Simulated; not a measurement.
**Energy of MoS₂ along a strain of the cell**

System: MoS₂ (slab, 3 atoms in the cell).
Method: DFT PBE+D3(BJ), scalar-relativistic, plane waves, PAW, PAW set soft_1, no spin polarisation.

The 6 runs differ only in the geometry, by a strain of the cell at fixed fractional positions. Against run 4, the strain is εxx = η and εyy = η.

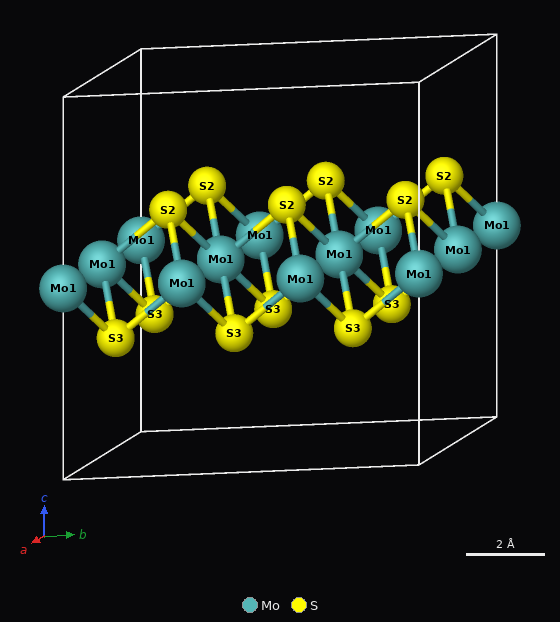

Figure 1. The structure of run 4 (ball-and-stick view of the 2 × 3 repeat of the cell, with the vacuum cut short, seen slightly off an axis; atoms are numbered from 1 in the order of the input). An atom can appear more than once, as a periodic image.

## Input of run 4
```yaml
crystal:
  lattice:
    - [3.135, 0.0, 0.0]
    - [-1.5675, 2.7149896409, 0.0]
    - [0.0, 0.0, 32.0]
  atoms:
    - { symbol: Mo, position: [0.0, 0.0, 0.5] }
    - { symbol: S, position: [0.3333333333, 0.6666666667, 0.549203125] }
    - { symbol: S, position: [0.6666666667, 0.3333333333, 0.450796875] }
  periodic: [true, true, false]
basis:
  ecutwfc: 420
kpoints:
  mp_grid: { grid: [15, 15, 1] }
hamiltonian:
  xc: pbe
  pseudopotentials: { kind: paw, paw: { folder: soft_1 } }
  dispersion: d3bj
scf:
  occupations: { method: gaussian, width: 0.1 }
output:
  forces: true
  stress: true
  eigenvalues: true
```

Command:
```bash
dft run input.yaml --threads 2 --pin off --max-ram 6144MiB --backend cpu --events-out ev --progress --plain --runs-dir out
```

Lattice vectors (Å) and fractional positions of run 4:
```
   3.135000    0.000000    0.000000
  -1.567500    2.714990    0.000000
   0.000000    0.000000   32.000000
Mo  0.000000  0.000000  0.500000
S   0.333333  0.666667  0.549203
S   0.666667  0.333333  0.450797
```

Run 3 differs from it as follows:
```diff
-    - [3.135, 0.0, 0.0]
-    - [-1.5675, 2.7149896409, 0.0]
+    - [3.083, 0.0, 0.0]
+    - [-1.5415, 2.6699563199, 0.0]
```

## Results, with one run withheld

| run | strain parameter η (%) | free energy per atom, from the lowest run given (meV) |
| --- | --- | --- |
| 1 | −5.0080 | 123.00 |
| 2 | −3.3493 | 59.85 |
| 3 | −1.6587 | ? |
| 4 | 0.0000 | 0.00 |
| 5 | 3.3174 | 11.57 |
| 6 | 5.0080 | 40.48 |

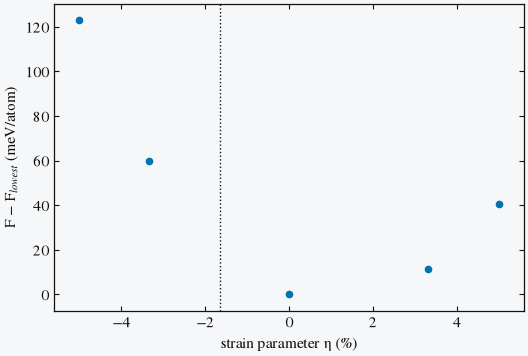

Figure 2. Free energy per atom of the runs given; the dotted line marks run 3.

Fit the runs given and predict run 3.

A cubic polynomial in the coordinate, fitted to the 5 runs given, misses them by at most 0.40 meV per atom. With x = η + 0.0064, it reads F = −0.35581 − 6.3044 x + 3.2702 x² − 0.078784 x³ (meV per atom). At run 3 it gives 19.34 meV per atom, and the run itself gives 19.61. The fit has its minimum at η = 0.9937 %.

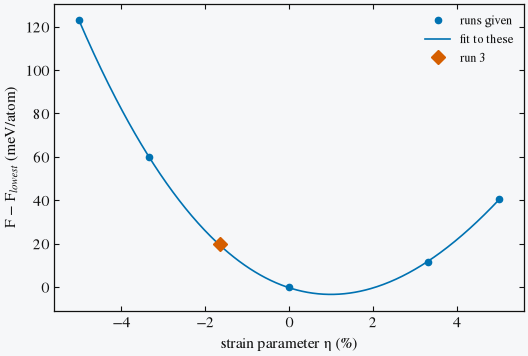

Figure 3. The fit and the withheld run.

## Output, shortened to warnings, some set-up lines, iterations and results (run 3)
```
Basis set: ecut = 420 eV, 5135 PW (Γ), exchange–correlation on 48×48×432 points (8 copies of the dense FFT grid, shifted against one another)
Symmetry: 12 space group operations
k-points: 27 of 225
Initial density: superposition of atomic densities (neutral atoms: chi_scale 0, normalization atom)
[...]
SCF iter   1: F=—  HF=-6764.282577 eV  |F-HF|=—  |Δ(HF+E_count)|=         —  Δρ=3.91e-2  dr2=6.28e0  ethr=3.10e-3  ⟨swp⟩=17.8  Hψ=5360  notcnv=0
SCF iter   2: F=—  HF=-6763.420421 eV  |F-HF|=—  |Δ(HF+E_count)|=   8.62e-1  Δρ=2.69e-2  dr2=2.29e0  ethr=3.10e-3  ⟨swp⟩=4.6  Hψ=1717  notcnv=0  defer=1
SCF iter   3: F=—  HF=-6762.900771 eV  |F-HF|=—  |Δ(HF+E_count)|=   5.20e-1  Δρ=5.13e-3  dr2=1.03e-1  ethr=3.10e-3  ⟨swp⟩=3.9  Hψ=1391  notcnv=0  defer=1
SCF iter   4: F=—  HF=-6762.883957 eV  |F-HF|=—  |Δ(HF+E_count)|=   1.68e-2  Δρ=7.03e-4  dr2=1.75e-3  ethr=3.95e-4  ⟨swp⟩=3.5  Hψ=1173  notcnv=0  defer=1
SCF iter   5: F=—  HF=-6762.884035 eV  |F-HF|=—  |Δ(HF+E_count)|=   7.80e-5  Δρ=2.20e-4  dr2=6.99e-5  ethr=6.73e-6  ⟨swp⟩=3.4  Hψ=1083  notcnv=0  defer=1
SCF iter   6: F=—  HF=-6762.884177 eV  |F-HF|=—  |Δ(HF+E_count)|=   1.43e-4  Δρ=7.06e-5  dr2=6.74e-6  ethr=2.69e-7  ⟨swp⟩=3.9  Hψ=1164  notcnv=0  defer=1
SCF iter   7: F=—  HF=-6762.884193 eV  |F-HF|=—  |Δ(HF+E_count)|=   1.60e-5  Δρ=1.43e-5  dr2=2.57e-7  ethr=2.59e-8  ⟨swp⟩=3.3  Hψ=987  notcnv=0  defer=1
SCF iter   8: F=-6762.884195 eV  HF=-6762.884195 eV  |F-HF|=2.69e-8  |Δ(HF+E_count)|=   1.57e-6  Δρ=1.54e-6  dr2=5.01e-9  ethr=3.85e-10  ⟨swp⟩=13.9  Hψ=3452  notcnv=0
SCF 1 converged in 8 iterations: F = -6762.884195 eV  dr2 = 5.01e-9
SCF converged after 8 iterations
Free energy (F): -6762.884195 eV
Harris-Foulkes:  -6762.884195 eV  (|F-HF|=2.69e-8)
Internal energy: -6762.875342 eV  (E = F + TS)
E sigma→0 (E₀):  -6762.879769 eV
Entropy (-TS):   -0.008853 eV (-2.951 meV/atom)
Fermi energy:    -4.989685 eV
--- Per-component energies (eV) ---
  E_band       = -578.457400
  E_kinetic    = 638.662101
  E_local      = -50550.033849  (includes V_loc(G=0)·N_el)
  E_nonlocal   = 217.445722
  E_hartree    = 24840.903913
  E_xc         = -355.615008
  E_vxc        = -387.287817  (∫ρ·V_xc dr)
  E_paw        = -4429.012128  (= ΣΔE_a)
  E_vpaw       = -179.055604  (= ΣTr[D̂ρ^β])
  E_aug_tail   = 0.000044  (compensation charges beyond the density's cutoff)
  E_ewald      = 22875.777940
  E_disp       = -1.004078  (pairwise vdW)
  E_smearing   = -0.008853  (= −TS)
  E_closure    = -0.000000  (closes the sum)
  Σ components = -6762.884195   (vs F -6762.884195, Δ=0.00e0)
--- Forces (eV/Å), atoms counted from 1 ---
  atom   1  Mo     0.00000000     0.00000000     0.00000000
  atom   2  S      0.00000000     0.00000000     1.04765026
  atom   3  S     -0.00000000    -0.00000000    -1.04765026
  max |Σ_I F_I| component: 0.00e0 eV/Å
--- 2D stress c σ (N/m, compression-positive) ---
        5.021116      -0.000000       0.000000
       -0.000000       5.021116       0.000000
        0.000000       0.000000       0.000000
  P = ½ c Tr σ = 5.0211 N/m
```

Cost: 6 timed runs behind this (PBE+D3(BJ) single point; inputs of 3 atoms) took 4.3 to 4.9 s of wall time each (median 4.5 s), on 2 threads of Arm Neoverse V1. The hosts were shared with other jobs. The program was a development build.
